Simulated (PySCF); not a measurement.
# Atomic calculation, with input and output: Cr⁻

- system: Cr⁻, configuration 1s2 2s2 2p6 3s2 3p6 3d5 4s2, multiplicity 6.
- method: unrestricted PBE0, aug-cc-pVTZ plus 1 even-tempered diffuse shell per l, non-relativistic, point nucleus (PySCF)

### The input
```python
from pyscf import gto, scf, dft, mp, cc
import basis_set_exchange as bse
mol = gto.M(atom="Cr 0 0 0", charge=-1, spin=5, symmetry="D2h",
            basis=gto.basis.parse(bse.get_basis("aug-cc-pVTZ", elements=["Cr"], fmt="nwchem", augment_diffuse=1)))
mf = dft.UKS(mol, xc="PBE0")
mf.irrep_nelec = {'Ag': (6, 4), 'B1g': (1, 0), 'B2g': (1, 0), 'B3g': (1, 0), 'B1u': (2, 2), 'B2u': (2, 2), 'B3u': (2, 2)}
mf.kernel()
```

The script is an equivalent of what the driver set up; the driver started from orbitals of its own, so the log can be shorter than this script's would be, and it computed the properties (radii, ⟨L²⟩, response) afterwards. It held the occupations shell by shell, which the script's counts by irreducible representation don't always enforce.

Hardware: 1 CPU thread, shared host.

### The program's output (extracts)
```
damping factor = 0
level_shift factor = 0
DIIS = <class 'pyscf.scf.diis.CDIIS'>
diis_start_cycle = 1
diis_space = 10
diis_damp = 0
SCF conv_tol = 1e-09
SCF conv_tol_grad = None
number electrons alpha = 15  beta = 10
XC functionals = PBE0
    C. Adamo and V. Barone.,  J. Chem. Phys. 110, 6158 (1999)
    M. Ernzerhof and G. E. Scuseria.,  J. Chem. Phys. 110, 5029 (1999)
cycle= 1 E= -1044.25834672442  delta_E= -0.0179  |g|= 0.0637  |ddm|= 2.18
cycle= 2 E= -1044.25840963027  delta_E= -6.29e-05  |g|= 0.0839  |ddm|= 0.535
cycle= 3 E= -1044.26019495679  delta_E= -0.00179  |g|= 0.0191  |ddm|= 0.321
cycle= 4 E= -1044.26053865386  delta_E= -0.000344  |g|= 0.00593  |ddm|= 0.166
cycle= 5 E= -1044.26066485131  delta_E= -0.000126  |g|= 0.00115  |ddm|= 0.114
cycle= 6 E= -1044.26068732115  delta_E= -2.25e-05  |g|= 0.000154  |ddm|= 0.078
cycle= 7 E= -1044.26068751827  delta_E= -1.97e-07  |g|= 3.23e-05  |ddm|= 0.00642
cycle= 8 E= -1044.26068752585  delta_E= -7.58e-09  |g|= 8.65e-06  |ddm|= 0.00123
cycle= 9 E= -1044.26068752599  delta_E= -1.41e-10  |g|= 4.68e-07  |ddm|= 0.000117
converged SCF energy = -1044.26068752599  <S^2> = 8.9363575  2S+1 = 6.0618009
```

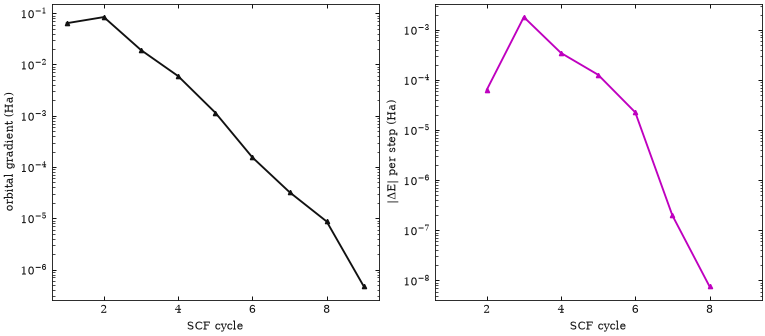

Fig. 1: Convergence: orbital gradient and change of the energy from step to step (the smallest changes aren't drawn) against the SCF cycle. The residual falls almost steadily, with no more than small rises or pauses. It goes from 0.064 to 4.7×10⁻⁷ in 9 steps.

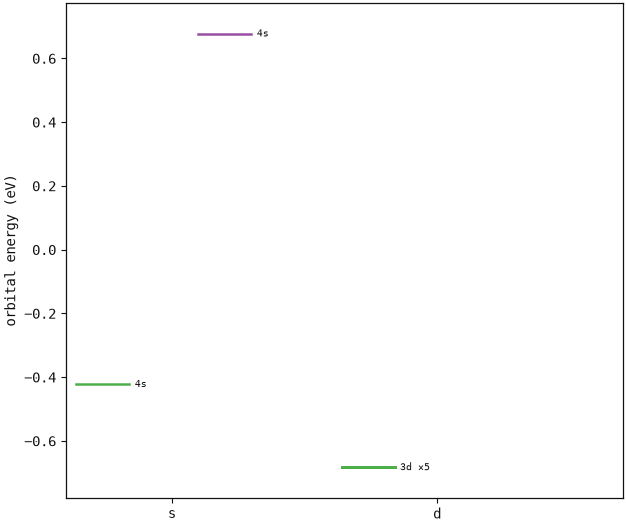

Fig. 2: Orbital energies of the mean field, from the top down to −0.683 eV, by angular momentum, α spin at the left of each column and β at the right; ×n counts the orbitals under one label. The highest filled orbital is 4s β at 0.677 eV, the lowest empty one p β at 1.45 eV. A filled level above zero isn't a property of the atom (see the remarks).

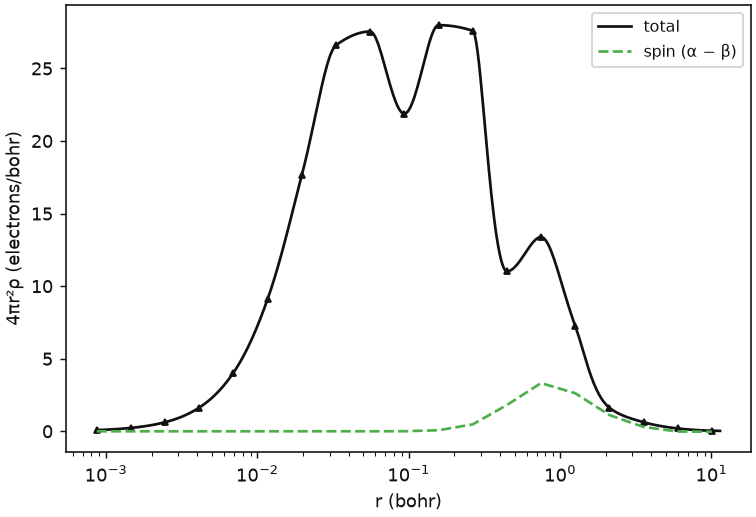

Fig. 3: Spherically averaged radial density 4πr²ρ of the mean field and its spin part; markers are the stored points, which are sparse, and the line is a monotone interpolation between them. The largest stored value is 28.0 electrons/bohr at r = 0.16 bohr. Root-mean-square radii of the shells: 2p 0.289, 2s 0.321, 3s 0.979, 3p 1.06, 3d 1.75, 4s 6.22 bohr. That of 4s is set by the basis, since the level lies above zero.

### Summary

| quantity | value |
| --- | --- |
| outcome | converged; a filled orbital lies above zero |
| total energy | −1044.2607 hartree |
| kinetic energy | 1042.8083 hartree |
| ⟨S²⟩ | 8.936 |
| SCF iterations | 9 |
| CPU time | 6.8 s (integrals apart) |

### Notes

The highest filled orbital (4s, 0.677 eV) lies above zero. That is common for anions, where the functional's self-interaction leaves the outer electrons unbound; only the finite basis holds them, so such levels depend on it.
